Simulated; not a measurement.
## Pb: single-point calculation

System: Pb (Fd-3m, 2 atoms in the cell).
Method: DFT, PBE, all-electron LAPW, scalar-relativistic, no spin polarisation.

It belongs to a series of runs on one base structure; here: point nuclei. Figures and captions count atoms from 1; the log counts them from 0 in places.

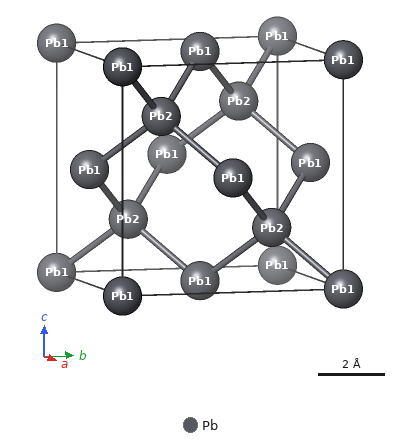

*The structure (ball-and-stick view of the cell 4 times as large as that of the calculation, set on its symmetry axes, seen slightly off an axis; atoms are numbered from 1 in the order of the input).*

Near neighbours in the crystal (not all of them lie inside the picture): Pb has 4 Pb at 3.06 Å.

## Results in brief

```csv
quantity,value
outcome,converged
space group (tolerance 0.01 Å),Fd-3m (227)
electrons in bands (core shells apart),72
free energy,−1136450.3241 eV
Fermi energy,9.511 eV
pressure,0.02 GPa
largest force (length of the vector),under 0.001 eV/Å
hardware,"1 thread of Arm Neoverse V1, 24 GiB of memory available, shared host"
wall time,23 s
peak memory,0.38 GiB
```

## Remarks

Spin–orbit coupling is left out, which matters for Pb.

## The input
```yaml
crystal:
  lattice:
    - [0.0, 3.5278039657, 3.5278039657]
    - [3.5278039657, 0.0, 3.5278039657]
    - [3.5278039657, 3.5278039657, 0.0]
  atoms:
    - { symbol: Pb, position: [0.0, 0.0, 0.0] }
    - { symbol: Pb, position: [0.25, 0.25, 0.25] }
kpoints:
  mp_grid: { grid: [9, 9, 9] }
scf:
  occupations: { method: fermi_dirac, width: 0.05 }
hamiltonian:
  xc: pbe
  pseudopotentials:
    kind: all_electron
    lapw: { basis_error: 0.0005 }
    nuclear_model: point
output:
  forces: true
  stress: true
  eigenvalues: true
```

Run as:
```bash
dft run input.yaml --threads 1 --pin off --max-ram 2048MiB --backend cpu --events-out ev --progress --plain --runs-dir out
```

## Output
```
LAPW: plane waves up to 7.836 Å⁻¹, error target 5.0e-4 eV per atom; small_component_spin mean_spin; Pb in spheres of 1.528 Å, 36 of its electrons in bands, Dirac shells [] (how accurate: hamiltonian.pseudopotentials.lapw.basis_error, Limitations)
Engine: dft, aarch64-unknown-linux-gnu
Pseudopotentials: kind: all_electron
Pseudopotential: Pb, LAPW, valence charge 36, lapw/all_electron/scalar/Pb, Koelling and Harmon's equation, point nucleus
Functional definition: PBE
  parameter kappa = 0.804
  parameter beta = 0.06672455060314922
  exchange = pbe_x(kappa = kappa, mu = beta*pi^2/3)
  correlation = pbe_c(beta = beta)
Crystal: 2 atoms, lattice volume = 87.810 Å³
Basis set: ecut = 233.97365430734166 eV, 725 PW (Γ), exchange–correlation at level 2
Bands: 44, of which v1, the nominal top of the filled ones, is band 36 counted from 1 (35 counted from 0)
Symmetry: 48 space group operations
Space group: Fd-3m (ITA 227), of the structure as read, at distance tolerance 4.4e-5 Å
k-points: 35 of 729
Non-local potential: Pb, projectors of the file, none
Initial density: superposition of atomic densities (chi_scale 0.1, normalization cell)
Initial wavefunctions: plane waves of lowest kinetic energy (no species holds an atomic orbital)
Functional: x = pbe(κ = 0.804, μ = 0.2195149727645171), c = pbe(β = 0.06672455060314922)
iter 1 solved again at ethr=1.80e-4 eV; its pass at ethr=1.00e-1 eV (dr2=1.30e-1 eV) is discarded
SCF iter   1: F=—  HF=-1136450.335252 eV  |F-HF|=—  |Δ(HF+E_count)|=         —  Δρ=9.96e-3  dr2=1.30e-1  ethr=1.80e-4  ⟨swp⟩=2.9  Hψ=9459  notcnv=0
preconditioner: auto → Resta (q_TF=auto, 2.640 Å⁻¹)  ε∞=2.2  [insulator: Δε(μ)=0.244 eV  Ē_g=18.840 eV  σ=0.050 eV  W_gap=0.80  n_scr=26 (ndim 8)  ℏωp=21.0 eV  f_vac=0.348  D(μ)=0.38/eV (n_scr^D=0)  ε∞_Penn≈2.2]
SCF iter   2: F=—  HF=-1136450.324582 eV  |F-HF|=—  |Δ(HF+E_count)|=   1.07e-2  Δρ=6.17e-3  dr2=6.01e-2  ethr=1.80e-4  ⟨swp⟩=2.0  Hψ=4448  notcnv=0
iter 3 solved again at ethr=4.89e-6 eV; its pass at ethr=8.35e-5 eV (dr2=3.52e-3 eV) is discarded
SCF iter   3: F=—  HF=-1136450.327031 eV  |F-HF|=—  |Δ(HF+E_count)|=   2.45e-3  Δρ=1.36e-3  dr2=3.51e-3  ethr=4.89e-6  ⟨swp⟩=2.0  Hψ=7652  notcnv=0
SCF iter   4: F=—  HF=-1136450.323567 eV  |F-HF|=—  |Δ(HF+E_count)|=   3.46e-3  Δρ=4.61e-4  dr2=4.40e-4  ethr=4.88e-6  ⟨swp⟩=2.0  Hψ=4485  notcnv=0
SCF iter   5: F=—  HF=-1136450.323986 eV  |F-HF|=—  |Δ(HF+E_count)|=         —  Δρ=2.10e-4  dr2=6.66e-5  ethr=6.11e-7  ⟨swp⟩=3.0  Hψ=4589  notcnv=0
the basis was enlarged: its passes take 103.0 KiB over the memory plan, 1 of 1 planned eigensolver slots
SCF iter   6: F=—  HF=-1136450.324115 eV  |F-HF|=—  |Δ(HF+E_count)|=   1.29e-4  Δρ=6.41e-5  dr2=5.46e-6  ethr=9.25e-8  ⟨swp⟩=3.0  Hψ=4596  notcnv=0
SCF iter   7: F=—  HF=-1136450.324138 eV  |F-HF|=—  |Δ(HF+E_count)|=   2.31e-5  Δρ=7.45e-6  dr2=6.34e-8  ethr=7.58e-9  ⟨swp⟩=3.0  Hψ=4593  notcnv=0
SCF iter   8: F=-1136450.324138 eV  HF=-1136450.324138 eV  |F-HF|=1.35e-8  |Δ(HF+E_count)|=   4.22e-7  Δρ=1.38e-6  dr2=1.32e-9  ethr=8.81e-11  ⟨swp⟩=3.2  Hψ=4603  notcnv=0
SCF 1 converged in 8 iterations: F = -1136450.324138 eV  dr2 = 1.32e-9
```

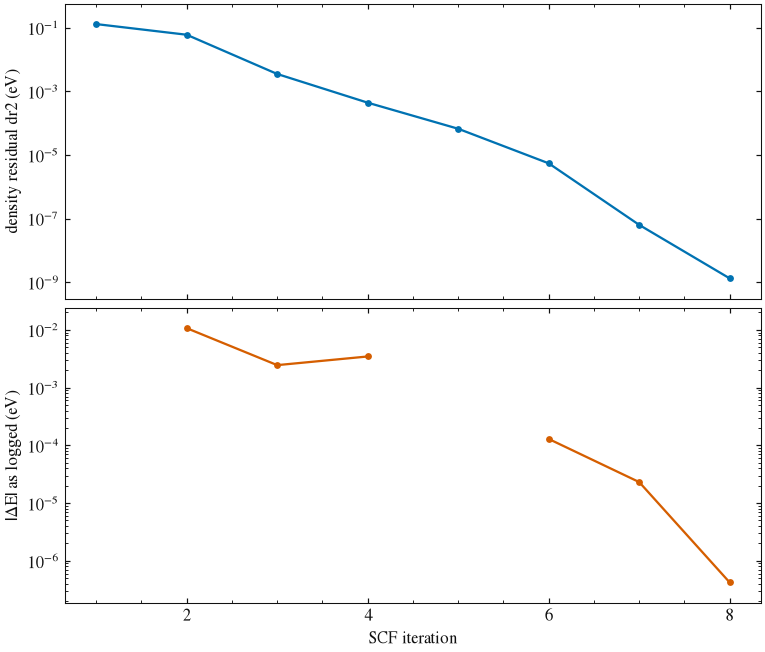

*Convergence of the self-consistent field: density residual dr2 and size of the energy change against the SCF iteration.*

The residual falls at every step.

```
SCF converged after 8 iterations
Free energy (F): -1136450.324138 eV
Harris-Foulkes:  -1136450.324138 eV  (|F-HF|=1.35e-8)
Internal energy: -1136450.320285 eV  (E = F + TS)
E sigma→0 (E₀):  -1136450.322212 eV
Entropy (-TS):   -0.003854 eV (-1.927 meV/atom)
Fermi energy:    9.510896 eV
--- Per-component energies (eV) ---
  E_band       = -4827.738609
  E_kinetic    = 1312209.500234
  E_xc         = -21165.207665
  E_electrostatic = -2427494.612854  (all electrons and nuclei)
  E_smearing   = -0.003854  (= −TS)
  E_closure    = 0.000000  (closes the sum)
  E_atoms      = -1136443.735599  (free atoms, spherical and without spin; not in F)
  Σ components = -1136450.324138   (vs F -1136450.324138, Δ=0.00e0)
  Basis errors (estimates in eV, not in F): energy 2.1e-4 per atom: plane waves 2.0e-4 (1.2e-4 summed), levels above the bands 7.4e-73, relativity 5.7e-9, radial functions 1.4e-5, core shells 9.5e-8; eigenvalues (radial functions only) 2.2e-7; not estimated: angular momenta, meshes, grids; target (lapw.basis_error) 5.0e-4; muffin-tin radii Pb 1.528 Å
--- Forces (eV/Å), atoms counted from 1 ---
  atom   1  Pb    -0.00000000     0.00000000     0.00000000
  atom   2  Pb     0.00000000    -0.00000000    -0.00000000
  max |Σ_I F_I| component: 1.16e-18 eV/Å
--- Stress (GPa, compression-positive) ---
        0.024786       0.000000       0.000000
        0.000000       0.024786       0.000000
        0.000000       0.000000       0.024786
  P = ⅓ Tr σ = 0.0248 GPa (0.248 kbar)
--- Band table (eV; the first three rows and the last of 35) ---
  k-point 0: bands = ["-130.1804", "-130.1798", "-119.0768", "-119.0768", "-119.0768", "-119.0768", "-119.0768", "-119.0768", "-119.0766", "-119.0766", "-119.0766", "-119.0766", "-119.0766", "-119.0766", "-119.0764", "-119.0764", "-71.8870", "-71.8870", "-71.8870", "-71.8788", "-71.8788", "-71.8788", "-7.5996", "-7.5996", "-7.5996", "-7.5351", "-7.5351", "-7.1808", "-7.1808", "-7.1808", "-7.1688", "-7.1688", "-1.2481", "5.1428", "9.8327", "9.8327", "9.8327", "11.8139", "11.8139", "11.8139", "13.5426", "17.3923", "17.3923", "17.3923"]
  k-point 1: bands = ["-130.1804", "-130.1798", "-119.0768", "-119.0768", "-119.0768", "-119.0768", "-119.0768", "-119.0768", "-119.0766", "-119.0766", "-119.0766", "-119.0766", "-119.0766", "-119.0766", "-119.0764", "-119.0764", "-71.8870", "-71.8870", "-71.8869", "-71.8789", "-71.8788", "-71.8788", "-7.6100", "-7.6100", "-7.5971", "-7.5206", "-7.5206", "-7.2025", "-7.2025", "-7.1864", "-7.1495", "-7.1495", "-1.1528", "4.8278", "9.6088", "9.6423", "9.6423", "11.9944", "12.0558", "12.0558", "14.2237", "16.7377", "16.7377", "16.9909"]
  k-point 2: bands = ["-130.1803", "-130.1798", "-119.0768", "-119.0768", "-119.0768", "-119.0768", "-119.0768", "-119.0768", "-119.0766", "-119.0766", "-119.0766", "-119.0766", "-119.0766", "-119.0766", "-119.0764", "-119.0764", "-71.8872", "-71.8872", "-71.8866", "-71.8792", "-71.8786", "-71.8786", "-7.6254", "-7.6254", "-7.5903", "-7.4954", "-7.4954", "-7.2261", "-7.2261", "-7.2007", "-7.1313", "-7.1313", "-0.8788", "4.0672", "9.1335", "9.2852", "9.2852", "12.4977", "12.4977", "12.7961", "15.1790", "16.4475", "16.4475", "16.9687"]
  k-point 34: bands = ["-130.1801", "-130.1801", "-119.0768", "-119.0768", "-119.0768", "-119.0768", "-119.0768", "-119.0768", "-119.0766", "-119.0766", "-119.0766", "-119.0766", "-119.0766", "-119.0766", "-119.0764", "-119.0764", "-71.8880", "-71.8879", "-71.8836", "-71.8823", "-71.8779", "-71.8778", "-7.6784", "-7.6715", "-7.4798", "-7.4192", "-7.3878", "-7.3392", "-7.3332", "-7.2883", "-7.0762", "-7.0692", "0.8141", "1.5249", "7.1494", "7.5403", "11.6087", "12.1070", "13.4793", "14.1766", "16.9590", "17.7720", "18.6567", "19.2832"]
```
